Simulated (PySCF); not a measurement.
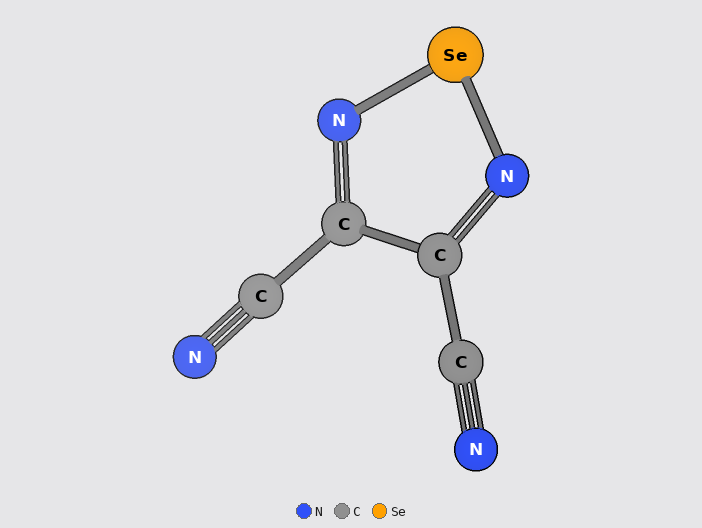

Computed geometry: GFN2-xTB optimisation. No frequency run is at hand to confirm it as a minimum. Method: PBE0/def2-SVPD, gas phase (PySCF 2.14.0). Excitations: vertical, linear response.

Question: What is the HOMO–LUMO gap?

Answer: 5.30 eV.

Question: Estimate the brightest of the 8 lowest singlets.

Answer: 4.68 eV.

Question: What is the dipole moment?

Answer: 5.75 D.

Question: Give the lowest vertical singlet excitation at this level.

Answer: 4.37 eV.

The geometry is semi-empirical. Around Se such bond lengths and angles can be off by a tenth of an ångström or more and by several degrees, and values that hang on the shape move with them.

Run time: the TDDFT PBE0/def2-SVPD run behind this (9 atoms in its input) took 32 s (wall time) on one thread of Arm Neoverse V2, with a peak memory of 0.86 GiB. The host was shared with other jobs, which can slow a run.
